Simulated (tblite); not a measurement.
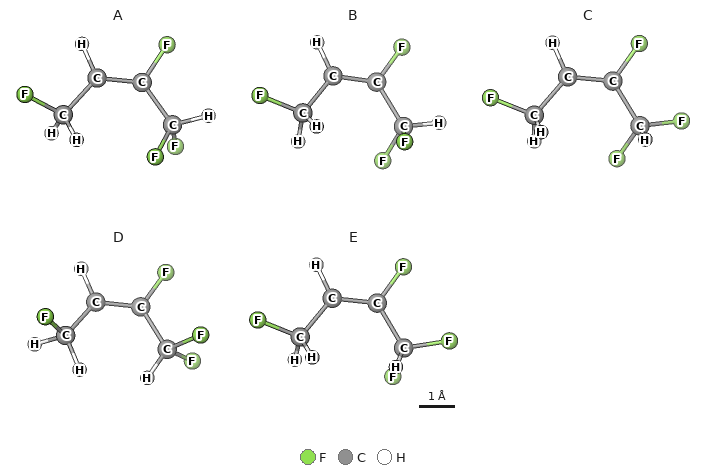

5 geometries from one relaxation of C₄H₄F₄, in shuffled order. A ball-and-stick model, seen at a tilt.

Method: GFN2-xTB geometry optimisation, gas phase in tblite. 

Question: Order the frames from highest to lowest energy.

Answer: D, E, C, A, B. They are steps 0, 69, 94, 122, 178, at +57.9 kJ/mol, +20.4 kJ/mol, +18.3 kJ/mol, +7.93 kJ/mol relative to the last. The largest move after the best rigid fit is that of an F atom, 2.78 Å. Largest moves by element: F 2.78 Å, H 2.16 Å, C 0.24 Å. Some distances before and after: C–C 1.434 → 1.493 Å, C–H 1.143 → 1.097 Å, C–F 1.401 → 1.357 Å, C–H 1.101 → 1.080 Å. Bond angles that change, for instance: C–C–H 119.0° → 111.7°, H–C–H 103.4° → 109.4°, C–C–F 105.7° → 110.9°. Among other motions, groups turn about C–C by about 175°, C–C by about 60°. Over 178 geometry steps the energy falls by 57.9 kJ/mol. The run took 1.5 s on 1 thread of Arm Neoverse N1, on a shared host.
